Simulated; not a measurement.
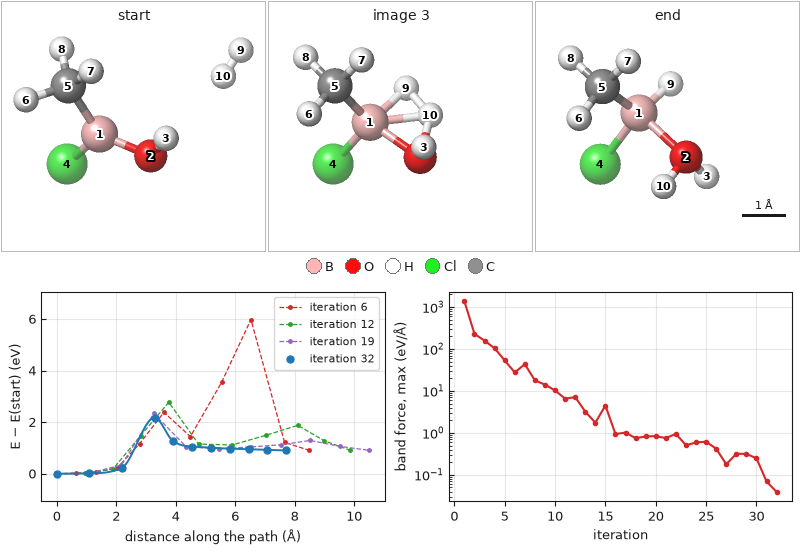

A search for the minimum-energy path of CH6BClO, made up at the start of CH4BClO and H2 by the nudged elastic band. Images are numbered from 0 (start) to 10 (end). The plot follows the band through its iterations. A ball-and-stick model, seen at a tilt.

The calculation used an electronic-structure code, RKS B3LYP-D4/6-31G*. Run with 9 movable images; climbing image; force threshold 0.05 eV/Å; iteration limit 38; starting path through a guess of the saddle point.

Judge this run.

Answer. The result is final at these settings. The band converged in 32 iterations. The largest component of the band force went from 1400 to 0.039 eV/Å. The climbing image converged on the top of the path. Its vibrational analysis gives one imaginary mode (1454i cm⁻¹), as a transition state must have. The first iteration put the highest image at 252.41 eV. The energy climbs by 2.17 eV to image 3 and then falls by 1.27 eV, so the end point sits at +0.91 eV.

Limits of the set-up: the start holds two separate molecules, 2.6 Å apart at their closest, whose relative position is a soft coordinate.

The run took 16 min on 1 thread of AMD EPYC 7R43 64-Core Processor (Zen 3), on a shared host, peak memory 0.16 GiB.
